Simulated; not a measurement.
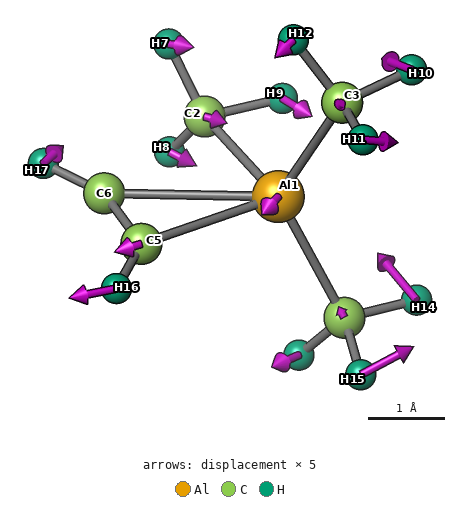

This is a constrained relaxation of C$_{5}$H$_{11}$Al. The starting structure is drawn; purple arrows show the displacements, magnified 5 times. The two geometries are superimposed by the best rigid fit.

Style: ball-and-stick. Shown from a free direction.

The reaction that was planned forms Al1–C5, C2–C6 and breaks Al1–C2 (atoms numbered from 1 in input order).

Level of theory: RKS PBE0-D4/def2-SVP. (held fixed: the distance between atoms 1 (Al) and 5 (C), the distance between atoms 2 (C) and 6 (C), the distance between atoms 1 (Al) and 2 (C), counting from 1; force threshold 0.04 eV/Å; at most 150 steps)

**What happened in the run?**

Over 5 geometry steps the energy falls by 0.090 eV. Largest force component left free by the constraints: 0.84 eV/Å at the start, 0.022 eV/Å at the end. An H atom moves most after the best rigid fit: 0.21 Å. By element the largest moves are H 0.21 Å, Al 0.10 Å, C 0.08 Å. Some distances before and after: Al–C 2.319 → 2.266 Å, Al–C 1.990 → 1.966 Å, C–H 1.062 → 1.084 Å, C–H 1.094 → 1.103 Å. Bond angles that change, for instance: C–Al–C 110.3° → 107.0°, C–Al–C 107.1° → 110.3°, Al–C–C 83.1° → 80.3°. The run took about 60 core-seconds on a shared host.

Hardware used: 4 threads of AMD EPYC 7R13. The machine was shared with other jobs. The program was a development build.
